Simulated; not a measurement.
# Stretching a chain: linear Hf chain

Runs of a linear Hf chain, by PBEsol; each point is a run of its own. Spin–orbit coupling is left out.

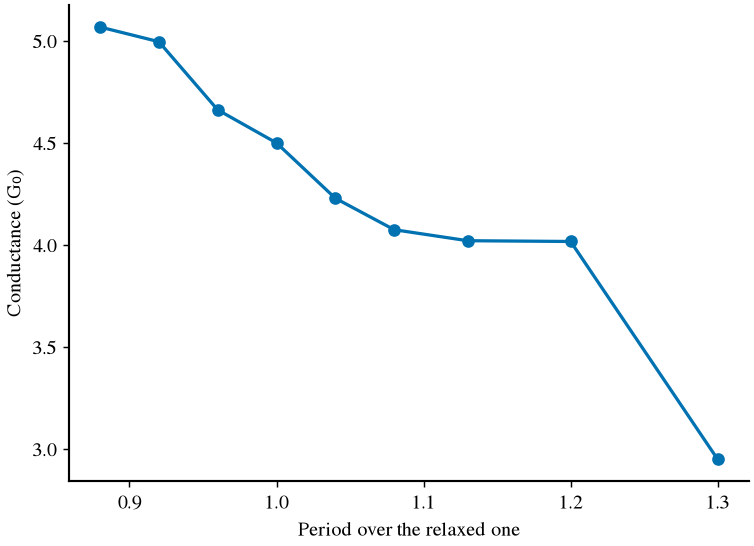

At the relaxed period the conductance is 4.50 G₀; squeezed to 0.88 of it the chain has 5.07 and drawn out to 1.30 it has 2.95. The sizes of the chain's magnetic moments add up to 0.6 μB a cell at 0.88 and 2.5 at 1.3. They change most between 1.2 and 1.3, from 0.0 to 2.5 μB, where the conductance goes from 4.02 to 2.95 G₀; runs started from other moments may change elsewhere. The atoms stay evenly spaced along the axis here, where a real chain might bend, pair up or break. The values count the open channels of a perfect chain, without contacts. Thermal smearing or an odd number of channels over both spins keeps some of them from being whole numbers.

Values given without a source come from calculations.

Measured cost of this study's runs, whether or not they are used above (SCF and transmission, PBEsol, spin-polarised, Hf, 1 atom, cutoff 420 eV), all on 4 threads of Arm Neoverse V2, shared host:

| k-mesh | wall time |
| --- | --- |
| 1×1×36 | 23 s |
| 1×1×35 | 24 s |
| 1×1×33 | 28 s |
| 1×1×32 | 28 s |
| 1×1×31 | 29 s |
| 1×1×29 | 27 s |
| 1×1×28 | 16 s |
| 1×1×27 | 22 s |
| 1×1×25 | 76 s |
